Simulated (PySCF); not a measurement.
C₃H₁₀OS₂Si₂ (SMILES [SiH3]C[SiH2]OC(=S)CS)

```yaml
atoms:
  - { symbol: Si, position_ang: [-3.5625, -0.4737, -0.4239] }
  - { symbol: C, position_ang: [-1.7804, -0.0681, 0.0981] }
  - { symbol: Si, position_ang: [-0.5494, -0.0335, -1.3344] }
  - { symbol: O, position_ang: [0.9060, 0.6075, -0.8125] }
  - { symbol: C, position_ang: [1.7895, 0.0729, -0.0192] }
  - { symbol: S, position_ang: [1.6296, -1.4105, 0.6416] }
  - { symbol: C, position_ang: [3.0111, 0.8973, 0.2259] }
  - { symbol: S, position_ang: [4.2629, 0.5095, -1.0593] }
  - { symbol: H, position_ang: [-3.6156, -1.8136, -1.0054] }
  - { symbol: H, position_ang: [-4.0011, 0.5066, -1.4187] }
  - { symbol: H, position_ang: [-4.4280, -0.4064, 0.7569] }
  - { symbol: H, position_ang: [-1.7720, 0.9009, 0.6005] }
  - { symbol: H, position_ang: [-1.4574, -0.7968, 0.8430] }
  - { symbol: H, position_ang: [-0.3003, -1.3561, -1.8966] }
  - { symbol: H, position_ang: [-0.7991, 0.9920, -2.3374] }
  - { symbol: H, position_ang: [3.4491, 0.6866, 1.2001] }
  - { symbol: H, position_ang: [2.7979, 1.9596, 0.1105] }
  - { symbol: H, position_ang: [4.4111, -0.7678, -0.7107] }
```

Geometry: GFN2-xTB.

These are results of PySCF 2.14.0, PBE0/pcSseg-1, SCF density, gas phase, non-relativistic, not measurements.

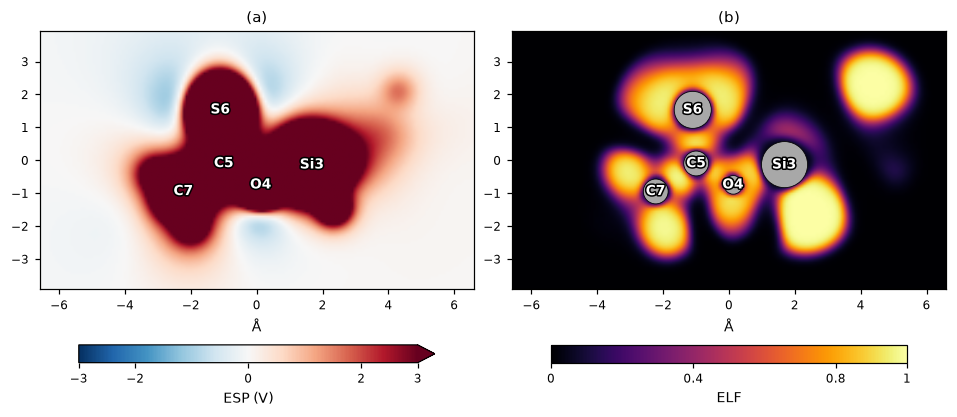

Figure 1. (a) electrostatic potential; (b) electron localisation function on the plane of atoms S6, C5 and C7. Grey discs cover the atomic cores in the ELF map.

Read the bonding off the picture.

Answer.
- Atoms in the plane: Si, O, C and S.
- C–O (1.30 Å): the ELF peaks at about 0.90 between the atoms: a polar covalent bond.
- C–C (1.49 Å): the ELF peaks at about 0.95 between the atoms: localised, covalent bonding.
- C–S (1.63 Å): the ELF peaks at about 0.90 between the atoms, as expected for localised, covalent bonding.
- Si–O (1.67 Å): the ELF peaks at about 0.90 between the atoms: a polar covalent bond.
- The ELF also peaks beside O4 and S6, away from the bonds: lone-pair regions.
- In this plane, outside the dense part of the molecule, the potential is most negative (−1.0 V) near S6.

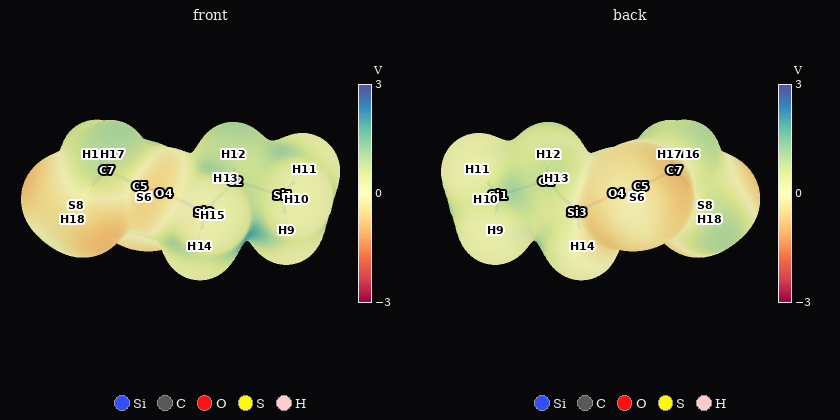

Figure 2. The electrostatic potential painted on the density surface at 0.002 e/bohr³, seen from the front and from behind; red is negative and blue positive.

Which sites attract a positive test charge, and which a negative one?

Answer. A positive charge is drawn to the negative regions and a negative charge to the positive ones. The most negative region (about −0.9 V) lies over S6 and S8, the most positive (about +1.9 V) over Si1 and Si3.

How polar is the molecule by this calculation?

Answer. Its dipole moment is 1.76 D.

Time and hardware: the PBE0/pcSseg-1 NMR shielding run behind this (18 atoms in its input) needed 58 s on one thread of Arm Neoverse V2, with a peak memory of 0.99 GiB. The host was shared with other jobs, which can slow a run.
